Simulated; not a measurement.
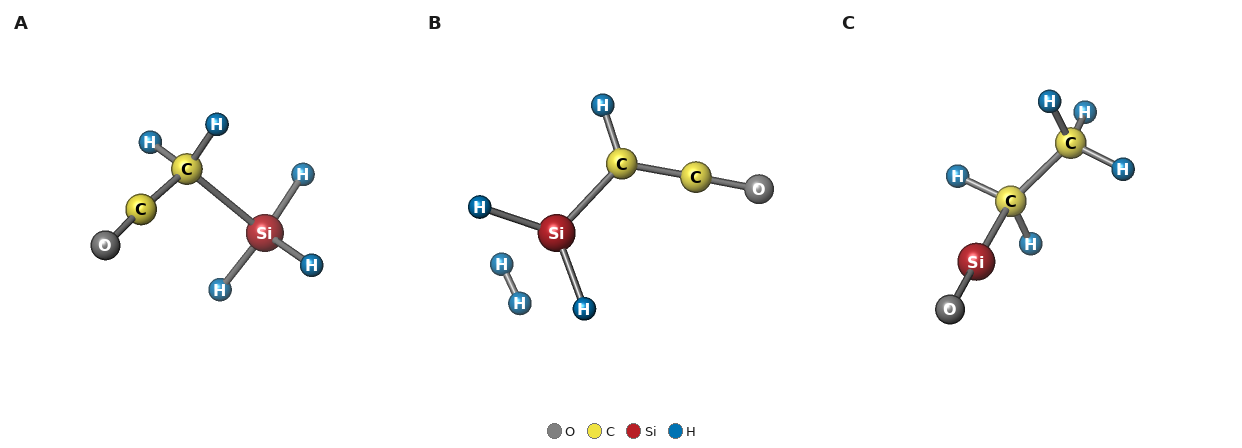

3 stationary structures of one formula. State: charge +1, singlet. Geometries: PBE-D4/def2-SVP. Electronic energies: PBE-D4/def2-SVP, without zero-point energy. No frequency run is at hand to confirm each as a minimum. Each is one conformer, not always the lowest.

Question: Which is lowest in energy, and by how much?

Answer: A is lowest; C lies 0.475 eV above it, B lies 1.272 eV above it.

Time and hardware: 3 timed runs behind this (inputs of 9 atoms) took 14 to 34 s of wall time each, on 2 threads of Arm Neoverse V1. The hosts were shared with other jobs. The program was a development build.
